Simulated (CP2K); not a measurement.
# A workflow on GaBrF (SMILES [F][Ga][Br]), part 2 of 2

CP2K 2026.2. Earlier steps stand in the parts before.

## (3) The singlet cation: energy and gradient at PM6 (run 2)

molecule.inp

```
&GLOBAL
    PROJECT molecule
    RUN_TYPE ENERGY_FORCE
    PRINT_LEVEL MEDIUM
&END

&FORCE_EVAL
    METHOD Quickstep
    &DFT
        CHARGE 1
        MULTIPLICITY 1
        # Quickstep
        &QS
            METHOD PM6
            EPS_DEFAULT 1.0E-10
            &SE
                &COULOMB
                    CUTOFF [angstrom] 50
                    RC_RANGE [angstrom] 0
                &END
                &EXCHANGE
                    CUTOFF [angstrom] 50
                    RC_RANGE [angstrom] 0
                &END
            &END
        &END
        &POISSON
            PERIODIC NONE
            POISSON_SOLVER ANALYTIC
        &END
        &SCF
            SCF_GUESS ATOMIC
            EPS_SCF 1.0E-07
            MAX_SCF 150
            &DIAGONALIZATION
                ALGORITHM STANDARD
            &END
            &MIXING
                METHOD DIRECT_P_MIXING
                ALPHA 0.4
            &END
        &END
        # extra output
        &PRINT
            &MOMENTS
                PERIODIC F
                REFERENCE COM
                MAX_MOMENT 1
            &END
            &MO ON
                ENERGIES T
                OCCUPATION_NUMBERS T
                NDIGITS 6
                &EACH
                    QS_SCF 0
                &END
                ADD_LAST NUMERIC
            &END
            &HIRSHFELD OFF
            &END
        &END
    &END
    &SUBSYS
        # vacuum box
        &CELL
            ABC [angstrom] 10.9 9.6 9.5
            PERIODIC NONE
        &END
        &COORD
            F      4.023760     5.468901     4.018279
            Ga     5.527160     5.698373     4.882207
            Br     6.969070     4.061102     5.491325
        &END
        &TOPOLOGY
            &CENTER_COORDINATES
            &END
        &END
    &END
    &PRINT
        &FORCES ON
        &END
    &END
&END
```

Command:

```
$ OMP_NUM_THREADS=1 cp2k.psmp molecule.inp > molecule.out
```

Log, cut to the lines that bear on the results:

```text
CP2K| version string:                                       CP2K version 2026.2
[...]
 GLOBAL| Method name                                                        CP2K
[...]
 GLOBAL| Run type                                                   ENERGY_FORCE
[...]
                             - Atoms:                                          3
[...]
                             - Spherical basis functions:                     17
[...]
 Number of electrons:                                                         16
[...]
     1 P_Mix/Diag. 0.40E+00    0.0     0.63163828       -26.8848666578 -2.69E+01
[...]
    29 DIIS/Diag.  0.64E-07    0.0     0.00000004       -27.5680791122 -3.91E-14
  *** SCF run converged in    29 steps ***
  Core-core repulsion energy [eV]:                            436.73805083903437
  Core Hamiltonian energy [eV]:                             -1188.16622022629736
  Two-electron integral energy [eV]:                            2.52517295301327
  Electronic energy [eV]:                                   -1186.90363374979074
  Total energy [eV]:                                         -750.16558291075637
  Atomic reference energy [eV]:                               757.11982511223096
  Heat of formation [kcal/mol]:                               160.36864762769187
[...]
 SE_DIPOLE| Moment [Debye]         -0.12455267      -2.23287221      -0.33317521
 SE_DIPOLE| Derivative [a.u.]       0.00000000       0.00000000       0.00000000
 ENERGY| Total FORCE_EVAL ( QS ) energy [hartree]            -27.568079112228322
 FORCES| Atomic forces [hartree/bohr]
 FORCES|   Atom     x               y               z               |f|
 FORCES|      1  1.45829393E-02  1.54978327E-02  9.94836057E-03   2.34907389E-02
 FORCES|      2  4.80725658E-03 -5.13530947E-02 -3.39235999E-03   5.16890526E-02
 FORCES|      3 -1.93901959E-02  3.58552620E-02 -6.55600058E-03   4.12863252E-02
 FORCES| Sum    -2.22044605E-16 -5.55111512E-17 -1.11022302E-16
 FORCES| Total atomic force                                       2.54384052E-16
[...]
```

Wall time 0.46 s (1 thread of Arm Neoverse N1, shared host); peak memory 0.14 GiB.

## (4) The singlet cation: a structure relaxation at PM6 (run 3)

qs.inp

```
&FORCE_EVAL
 METHOD Quickstep
 &DFT
  CHARGE 1
  ! Quickstep
  &QS
   METHOD PM6
   EPS_DEFAULT 1.0E-10
   &SE
    &COULOMB
     CUTOFF [angstrom] 50
     RC_RANGE [angstrom] 0
    &END COULOMB
    &EXCHANGE
     CUTOFF [angstrom] 50
     RC_RANGE [angstrom] 0
    &END EXCHANGE
   &END SE
  &END QS
  ! isolated system
  &POISSON
   PERIODIC NONE
   POISSON_SOLVER ANALYTIC
  &END POISSON
  &SCF
   SCF_GUESS ATOMIC
   EPS_SCF 1.0E-07
   MAX_SCF 150
   &DIAGONALIZATION
    ALGORITHM STANDARD
   &END DIAGONALIZATION
   &MIXING
    METHOD DIRECT_P_MIXING
    ALPHA 0.4
   &END MIXING
  &END SCF
  &PRINT
   &MOMENTS
    PERIODIC F
    REFERENCE COM
    MAX_MOMENT 1
   &END MOMENTS
   &MULLIKEN OFF
   &END MULLIKEN
   &HIRSHFELD OFF
   &END HIRSHFELD
  &END PRINT
 &END DFT
 ! structure
 &SUBSYS
  &CELL
   ABC 10.9 9.6 9.5
   PERIODIC NONE
  &END CELL
  &COORD
   F      4.023760     5.468901     4.018279
   Ga     5.527160     5.698373     4.882207
   Br     6.969070     4.061102     5.491325
  &END COORD
  &TOPOLOGY
   &CENTER_COORDINATES
   &END CENTER_COORDINATES
  &END TOPOLOGY
 &END SUBSYS
&END FORCE_EVAL

&MOTION
 &GEO_OPT
  OPTIMIZER LBFGS
  MAX_ITER 100
  MAX_FORCE 4.5E-04
  RMS_FORCE 3.0E-04
 &END GEO_OPT
 &PRINT
  &TRAJECTORY
   &EACH
    GEO_OPT 1
   &END EACH
  &END TRAJECTORY
  &FORCES ON
   &EACH
    GEO_OPT 1
   &END EACH
  &END FORCES
  &RESTART OFF
  &END RESTART
  &RESTART_HISTORY OFF
  &END RESTART_HISTORY
 &END PRINT
&END MOTION

&GLOBAL
 PROJECT_NAME qs
 RUN_TYPE GEO_OPT
 PRINT_LEVEL LOW
&END GLOBAL
```

Command:

```
$ OMP_NUM_THREADS=1 cp2k.psmp qs.inp > qs.out
```

Log, cut to the lines that bear on the results:

```text
CP2K| version string:                                       CP2K version 2026.2
[...]
 GLOBAL| Method name                                                        CP2K
[...]
 GLOBAL| Run type                                                        GEO_OPT
[...]
                             - Atoms:                                          3
[...]
                             - Spherical basis functions:                     17
[...]
 Number of electrons:                                                         16
[...]
     1 P_Mix/Diag. 0.40E+00    0.0     0.63163828       -26.8848666578 -2.69E+01
[...]
  *** SCF run converged in    29 steps ***
[...]
 ENERGY| Total FORCE_EVAL ( QS ) energy [hartree]            -27.568079112228322
[...]
 OPT| Step number                                                              1
[...]
 OPT| Total energy [hartree]                                      -27.5797504808
[...]
 OPT| Step number                                                              8
[...]
 OPT| Total energy [hartree]                                      -27.5945346172
[...]
 OPT| Step number                                                              9
[...]
 OPT| Total energy [hartree]                                      -27.5945359472
[...]
 ***                    GEOMETRY OPTIMIZATION COMPLETED                      ***
[...]
    19 DIIS/Diag.  0.95E-07    0.0     0.00000004       -27.5945359472 -4.62E-14
  *** SCF run converged in    19 steps ***
  Core-core repulsion energy [eV]:                            435.21095793367027
  Core Hamiltonian energy [eV]:                             -1189.92932514155996
  Two-electron integral energy [eV]:                            7.66571441274995
  Electronic energy [eV]:                                   -1186.09646793518482
  Total energy [eV]:                                         -750.88551000151460
  Atomic reference energy [eV]:                               757.11982511223096
  Heat of formation [kcal/mol]:                               143.76673320041485
[...]
 SE_DIPOLE| Moment [Debye]         -0.22362254       0.10689731      -0.11183975
 SE_DIPOLE| Derivative [a.u.]       0.00000000       0.00000000       0.00000000
 ENERGY| Total FORCE_EVAL ( QS ) energy [hartree]            -27.594535947152746
[...]
```

Wall time 0.93 s (1 thread of Arm Neoverse N1, shared host); peak memory 0.14 GiB.

Step by step:

```
step  energy from the first frame kept (eV)  largest force (eV/Å)
   1                                 0.0000                0.7223
   2                                -0.0641                0.8332
   3                                -0.2816                2.3688
   4                                -0.3830                0.4820
   5                                -0.3934                0.3550
   6                                -0.4002                0.2132
   7                                -0.4021                0.0675
   8                                -0.4023                0.0515
   9                                -0.4023                0.0037
  10                                -0.4023                0.0037
```

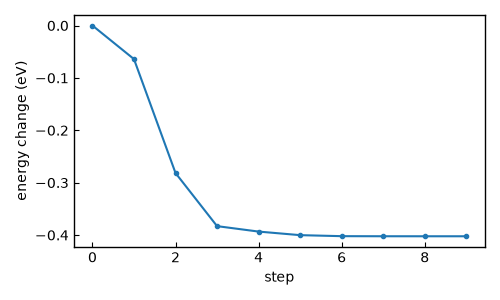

Energy along the run.

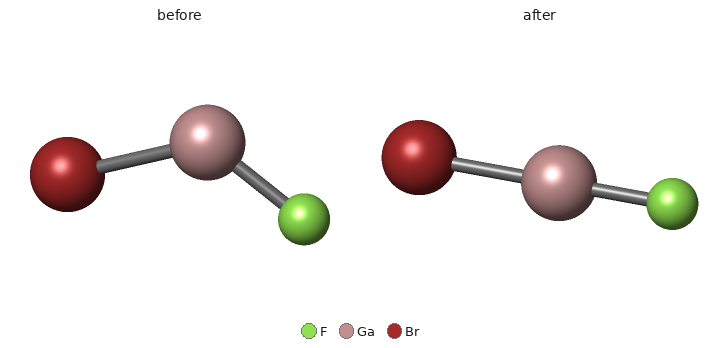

Before and after, at one scale.

After the run. Bond lengths: F1–Ga2 1.714 Å, Ga2–Br3 2.117 Å. Angles: F1–Ga2–Br3 180.0°.

## (5) Energy and forces at PM6 (run 4)

run.inp

```
&GLOBAL
  PROJECT_NAME run
  RUN_TYPE ENERGY_FORCE
  PRINT_LEVEL MEDIUM
&END

&FORCE_EVAL
  METHOD QUICKSTEP
  &DFT
    MULTIPLICITY 2
    SPIN_POLARIZED T
    ! Quickstep
    &QS
      METHOD PM6
      EPS_DEFAULT 1.0E-10
      &SE
        &COULOMB
          CUTOFF [angstrom] 50
          RC_RANGE [angstrom] 0
        &END
        &EXCHANGE
          CUTOFF [angstrom] 50
          RC_RANGE [angstrom] 0
        &END
      &END
    &END
    &POISSON
      PERIODIC NONE
      POISSON_SOLVER ANALYTIC
    &END
    ! self-consistent field
    &SCF
      SCF_GUESS ATOMIC
      EPS_SCF 1.0E-07
      MAX_SCF 100
      ADDED_MOS 2
      &DIAGONALIZATION
        ALGORITHM STANDARD
      &END
      &MIXING
        METHOD DIRECT_P_MIXING
        ALPHA 0.4
      &END
    &END
    ! extra output
    &PRINT
      &MOMENTS
        PERIODIC F
        REFERENCE COM
        MAX_MOMENT 1
      &END
      &MO ON
        ENERGIES T
        OCCUPATION_NUMBERS T
        NDIGITS 6
        &EACH
          QS_SCF 0
        &END
        ADD_LAST NUMERIC
      &END
      &HIRSHFELD OFF
      &END
    &END
  &END
  ! atoms, cell and kinds
  &SUBSYS
    ! vacuum box
    &CELL
      ABC 11.1 9.5 9.6
      PERIODIC NONE
    &END
    &COORD
      F      3.943450     5.733913     4.035348
      Ga     5.350213     5.050489     4.737614
      Br     7.087082     4.204761     5.604443
    &END
    &TOPOLOGY
      &CENTER_COORDINATES
      &END
    &END
  &END
  &PRINT
    &FORCES ON
    &END
  &END
&END
```

Command:

```
$ OMP_NUM_THREADS=1 cp2k.psmp -i run.inp -o run.out
```

Log, cut to the lines that bear on the results:

```text
CP2K| version string:                                       CP2K version 2026.2
[...]
 GLOBAL| Method name                                                        CP2K
[...]
 GLOBAL| Run type                                                   ENERGY_FORCE
[...]
                             - Atoms:                                          3
[...]
                             - Spherical basis functions:                     17
[...]
 Number of electrons:                                                          9
[...]
     1 P_Mix/Diag. 0.40E+00    0.0     0.62185063       -26.0932084788 -2.61E+01
[...]
    28 DIIS/Diag.  0.73E-07    0.0     0.00000009       -27.9107702990 -4.97E-14
  *** SCF run converged in    28 steps ***
  Core-core repulsion energy [eV]:                            435.21096312053572
  Core Hamiltonian energy [eV]:                             -1249.21485912382741
  Two-electron integral energy [eV]:                          109.02642332747541
  Electronic energy [eV]:                                   -1194.70164746008959
  Total energy [eV]:                                         -759.49068433955392
  Atomic reference energy [eV]:                               757.11982511223096
  Heat of formation [kcal/mol]:                               -54.67331694613758
[...]
 SE_DIPOLE| Moment [Debye]         -1.29375137       0.62931538      -0.64575611
 SE_DIPOLE| Derivative [a.u.]       0.00000000       0.00000000       0.00000000
 ENERGY| Total FORCE_EVAL ( QS ) energy [hartree]            -27.910770299047613
 FORCES| Atomic forces [hartree/bohr]
 FORCES|   Atom     x               y               z               |f|
 FORCES|      1 -1.99165768E-02  9.65407644E-03 -9.94505131E-03   2.42646918E-02
 FORCES|      2 -2.27175587E-02  1.11231547E-02 -1.13305384E-02   2.77162974E-02
 FORCES|      3  4.26341355E-02 -2.07772311E-02  2.12755897E-02   5.19808961E-02
 FORCES| Sum     3.33066907E-16  1.11022302E-16  2.49800181E-16
 FORCES| Total atomic force                                       4.30882405E-16
[...]
```

It took 0.52 s on 1 thread of Arm Neoverse N1, shared host; peak memory 0.14 GiB.

## (6) Summary of results

The summary covers parts 1 to 2.

| quantity | value |
| --- | --- |
| run 1, PM6: total energy at the end | -27.92910 Eh |
| run 1, PM6: dipole moment | 1.78 D |
| run 1, PM6: heat of formation | -66.2 kcal/mol |
| singlet cation, run 2: total energy | -27.56808 Eh |
| singlet cation, run 2: HOMO energy | -17.31 eV |
| singlet cation, run 2: heat of formation at this unrelaxed shape | 160.4 kcal/mol |
| singlet cation, run 2: largest force on an atom | 2.658 eV/Å |
| singlet cation, run 3: total energy at the end | -27.59454 Eh |
| singlet cation, run 3: heat of formation | 143.8 kcal/mol |
| run 4, PM6: total energy | -27.91077 Eh |
| run 4, PM6: dipole moment | 1.58 D |
| run 4, PM6: HOMO energy (highest over α and β) | -8.83 eV |
| run 4, PM6: LUMO energy (lowest over α and β) | -1.51 eV |
| run 4, PM6: heat of formation at this unrelaxed shape | -54.7 kcal/mol |
| run 4, PM6: largest force on an atom | 2.673 eV/Å |
| adiabatic ionisation energy (to the singlet cation, no zero-point term) | 9.104 eV |

The adiabatic ionisation energy (to the singlet cation, no zero-point term) is 9.10 eV (210 kcal/mol). The largest force (run 4, PM6) is 2.67 eV/Å: the shape isn't a stationary point for this species at this level. The optimisation (run 1, PM6) took 8 steps. The optimisation (singlet cation, run 3) took 9 steps.
